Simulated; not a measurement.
**C₂H₃LiMg: density, localisation and related maps**

Input

```
crystal:
  periodic: [false, false, false]
  atoms:
    - symbol: C
      position_ang: [-0.320017, 0.400690, -0.647766]
    - symbol: C
      position_ang: [-1.091281, 1.376754, -0.557341]
    - symbol: Li
      position_ang: [-0.278966, 0.475711, 1.436420]
    - symbol: Mg
      position_ang: [1.027096, -1.266043, -0.177418]
    - symbol: H
      position_ang: [1.926570, -2.450586, -1.037971]
    - symbol: H
      position_ang: [0.797259, -0.866454, 1.638983]
    - symbol: H
      position_ang: [-1.767922, 2.224539, -0.618587]
basis:
  gaussian:
    orbitals: def2-TZVPD
hamiltonian:
  xc: pbe0
output: {forces: true, orbitals: {seedname: orbitals}}
```

Command:

```sh
dft run input.yaml --threads 1 --pin off --max-ram 2610MiB --events-out events.jsonl --progress --plain --runs-dir runs
```

Geometry: PBE-D3(BJ)/def2-SVP.

Theory: isolated molecule in a Gaussian basis; Kohn-Sham density functional theory, functional PBE0.

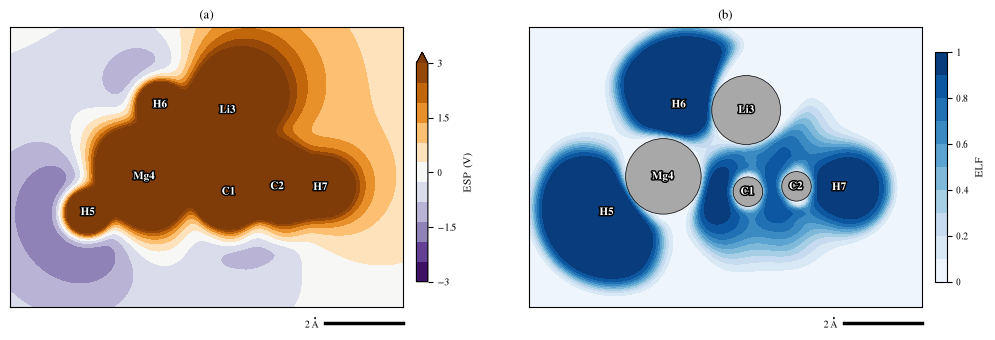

Figure 1. (a) molecular electrostatic potential; (b) ELF on the molecular plane. Grey discs cover the atomic cores in the ELF map.

Question: Describe what can be read from this map.

Answer: The section cuts through C, Li, Mg and H sites.
C–C (1.25 Å): the ELF peaks at about 0.85 between the atoms; a short, multiple covalent bond.
C–Li (2.09 Å): the ELF peaks at about 0.70 in the valence shell of C, 0.7 Å from its nucleus, and is about 0.55 at the midpoint.
C–Mg (2.19 Å): the ELF peaks at about 0.95 in the valence shell of C, 0.8 Å from its nucleus, and is about 0.75 at the midpoint.
C–H (1.09 Å): the ELF climbs to about 1 towards the hydrogen, as it does in any bond to H (an ordinary covalent bond to hydrogen).
C–Li (2.33 Å): the ELF peaks at about 0.85 in the valence shell of C, 0.8 Å from its nucleus, and is about 0.75 at the midpoint.
In this plane, outside the dense part of the molecule, the potential is most negative (−1.8 V) near H5.

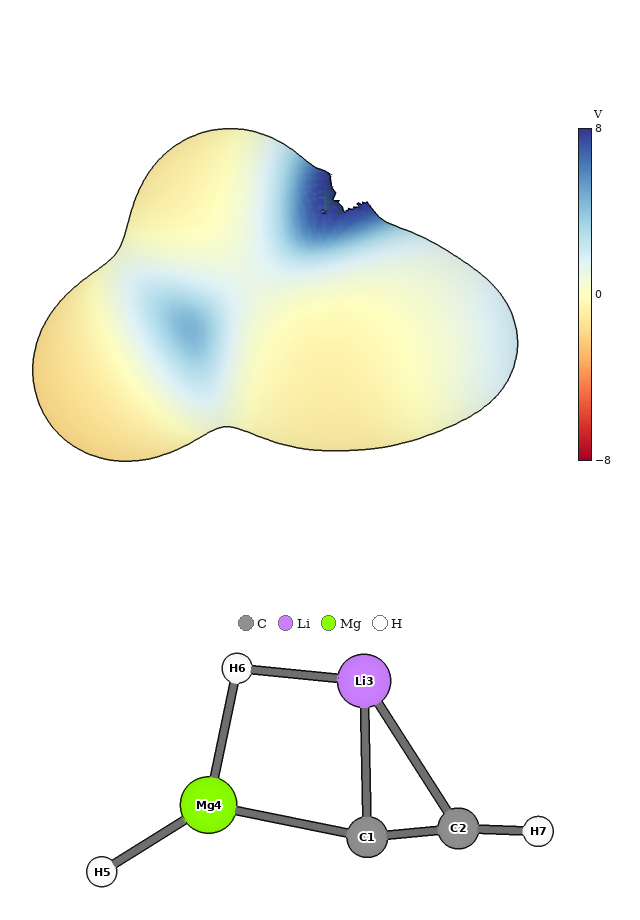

Figure 2. The electrostatic potential painted on the density surface at 0.002 e/bohr³, seen at a tilt; red is negative and blue positive. The bare structure is drawn below in the same view.

Question: Which sites attract a positive test charge, and which a negative one?

Answer: A positive charge is drawn to the negative regions and a negative charge to the positive ones. The most negative region (about −1.7 V) lies over H5, the most positive (about +7.6 V) over Li3.

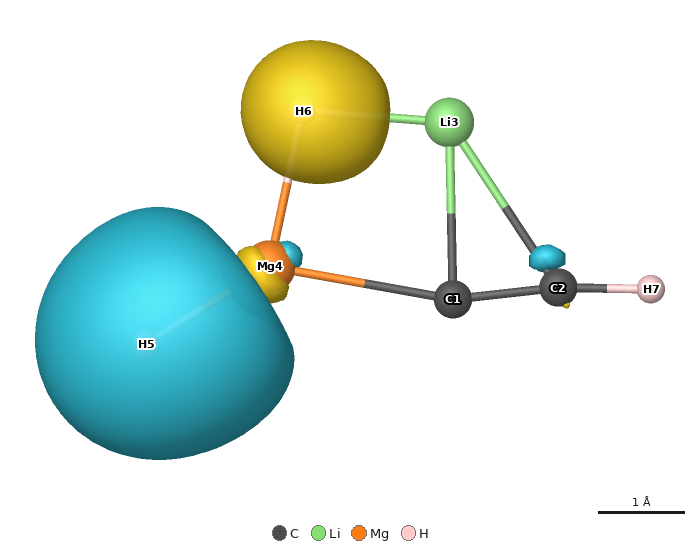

Figure 3. One frontier orbital at ±0.1 Å⁻³ᐟ² (yellow and cyan are the two phases), seen across its widest extent.

Question: Which orbital is it: HOMO or LUMO?

Answer: The HOMO, at −6.70 eV. Its weight (Hirshfeld) is mainly on H5 (about 55 %), Mg4 (about 30 %) and H6 (about 10 %); it is symmetric in the molecular plane (an in-plane orbital: σ, lone-pair or in-plane π type).

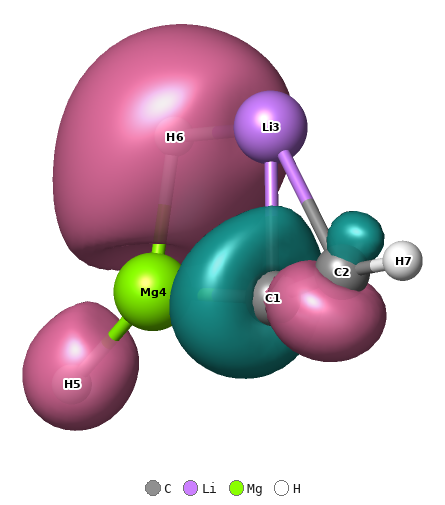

Figure 4. The HOMO−1 at ±0.1 Å⁻³ᐟ² (teal and pink are the two phases), seen at an oblique angle.

Question: What is the character of this orbital?

Answer: It lies mainly on H6 (about 45 %), Mg4 (about 20 %), C1 (about 15 %) and Li3 (about 10 %); it is symmetric in the molecular plane (an in-plane orbital: σ, lone-pair or in-plane π type). Its energy is −7.70 eV.

The run behind this (7 atoms in its input) took 8.4 s on one thread of AMD EPYC (Zen 3). The host was shared, so the time is rough. The program was a development build.
